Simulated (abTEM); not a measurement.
# High-resolution microscope picture of Sr₃BiN along [001]

Sr₃BiN in the cubic space group Pm3̄m; a = 5.259 Å. Simulated picture (abTEM, multislice) for a parallel beam of 100 keV electrons through 21 Å of crystal, with a spherical aberration of 2.0 µm and a 35 mrad aperture. Underfocus counts as positive. On the right, the intensity at the marked columns in five pictures at separate settings of the focus.

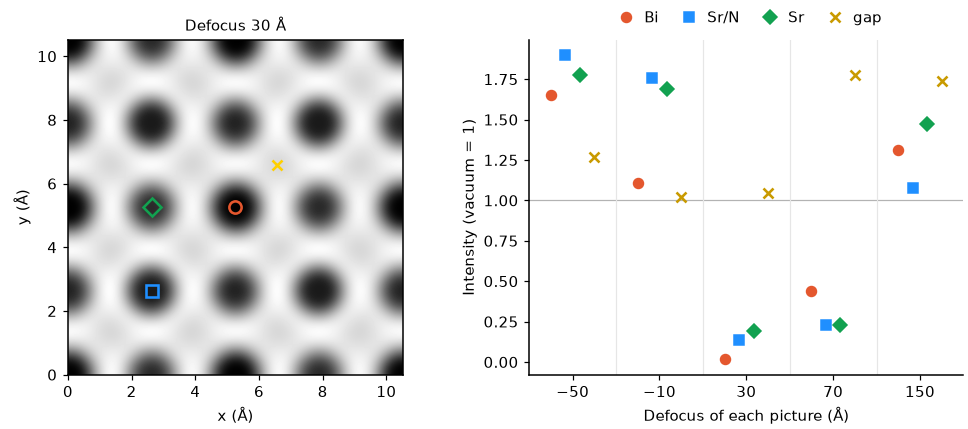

The Sr/N column is dark at a defocus of 30 Å (0.14 of the vacuum level) and bright at −50 Å (1.90). Whether atoms look dark or bright is a matter of focus, which is why such pictures are read beside a simulation. In the picture shown, the darkest of these places is the Bi column (0.02) and the brightest the gap (1.04). Whether Sr₃BiN takes this structure at room conditions isn't tested here.

Measured cost: 4.5 s on 1 thread of Intel Xeon at 2.60GHz (Ice Lake), shared host (abTEM, HRTEM image, Sr3BiN).
